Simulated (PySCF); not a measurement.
**C3H11FSi2 (SMILES C[C@H](F)C([SiH3])[SiH3]): density, localisation and related maps**

Input file:

```
{"job": {"kind": "nmr", "xc": "PBE0", "basis": "pcSseg-1"}, "charge": 0, "multiplicity": 1}
C      0.885689    -1.547540    -0.576473
C      0.265108    -1.030248     0.708784
F     -0.727296    -1.930599     1.095783
C     -0.344197     0.358532     0.611400
Si    -1.812673     0.437042    -0.611482
Si     0.976293     1.697036     0.316227
H      1.735477    -0.929270    -0.850637
H      1.222695    -2.572353    -0.433551
H      0.153029    -1.531826    -1.379223
H      1.005263    -1.072272     1.521804
H     -0.771939     0.564184     1.600024
H     -2.567802     1.652588    -0.302081
H     -1.317368     0.523319    -1.989769
H     -2.667003    -0.737953    -0.469673
H      1.425990     1.693282    -1.077731
H      0.401277     3.000971     0.642900
H      2.130459     1.437136     1.183788
```

Launched as:

```sh
OMP_NUM_THREADS=1 python probes_run.py task.json out
```

Geometry: GFN2-xTB.

Level of theory: PBE0/pcSseg-1, SCF density, gas phase, non-relativistic (PySCF 2.14.0).

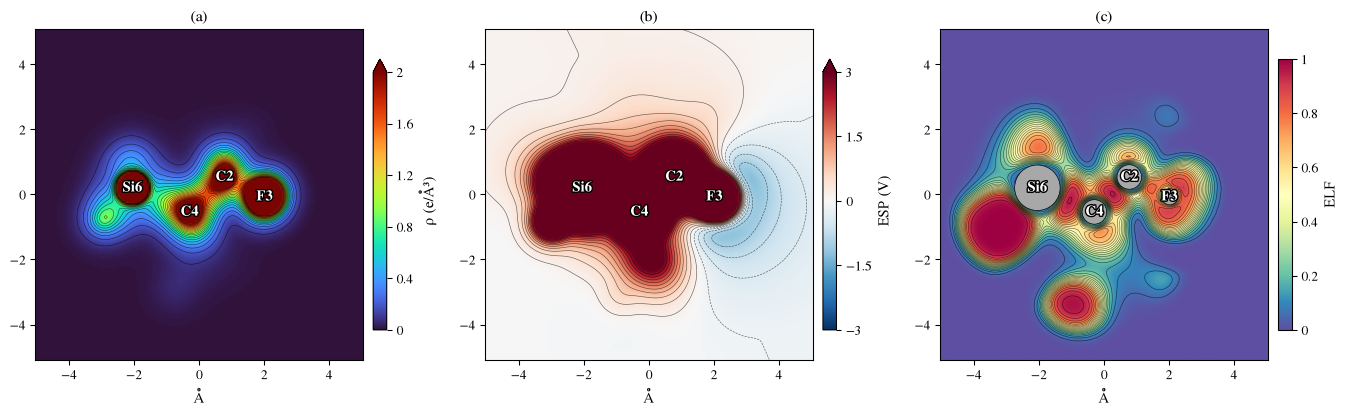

Figure 1. (a) electron density; (b) electrostatic potential; (c) ELF on the plane of atoms C2, C4 and Si6. Grey discs cover the atomic cores in the ELF map.

**Describe what can be read from this map.**

- The plane passes through C, F and Si nuclei.
- C–F (1.39 Å): ρ is about 2 e/Å³ halfway, with its minimum of 1.6 e/Å³ about 0.5 Å from C; the ELF peaks at about 0.85 between the atoms, as expected for a shared but strongly polarised pair.
- C–C (1.52 Å): ρ is about 1.7 e/Å³ halfway; the ELF peaks at about 0.95 between the atoms (localised, covalent bonding).
- C–Si (1.90 Å): ρ is about 0.89 e/Å³ halfway; the ELF peaks at about 0.95 between the atoms: a shared electron pair.
- The ELF also peaks beside F3, away from the bonds: lone-pair regions.
- In this plane, outside the dense part of the molecule, the potential is most negative (−1.3 V) near F3.

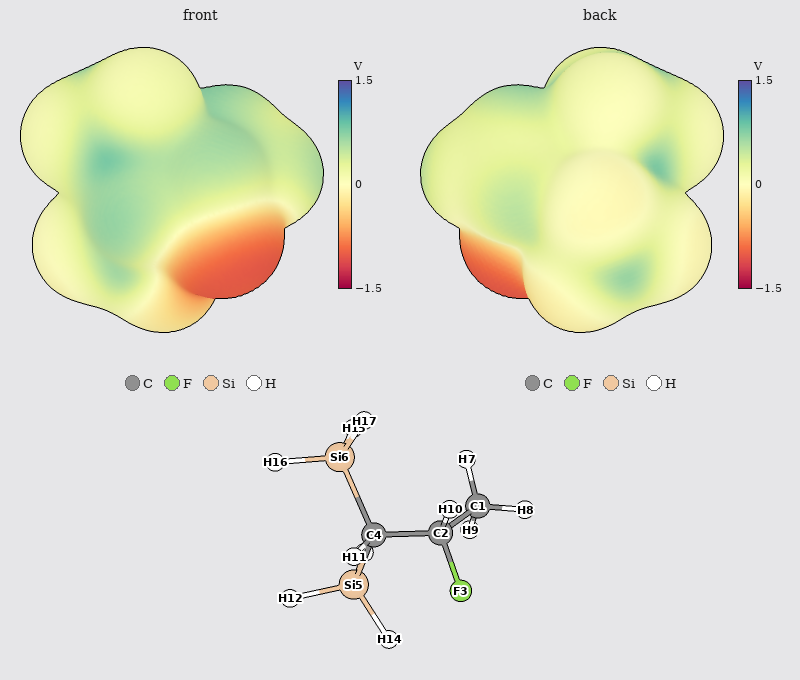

Figure 2. The electrostatic potential painted on the density surface at 0.001 e/bohr³, seen from the front and from behind; the colour scale runs from red (negative) to blue (positive). The bare structure is drawn below in the same view.

**Which sites attract a positive test charge, and which a negative one?**

A positive charge is drawn to the negative regions and a negative charge to the positive ones. The most negative region (about −1.0 V) lies over F3, the most positive (about +0.8 V) over Si5 and Si6.

**What dipole moment does the calculation give?**

Its dipole moment is 1.40 D.

Timing: the PBE0/pcSseg-1 NMR shielding run behind this (17 atoms in its input) took 33 s on one thread of Arm Neoverse V1, with a peak memory of 0.79 GiB. The host was shared with other jobs.
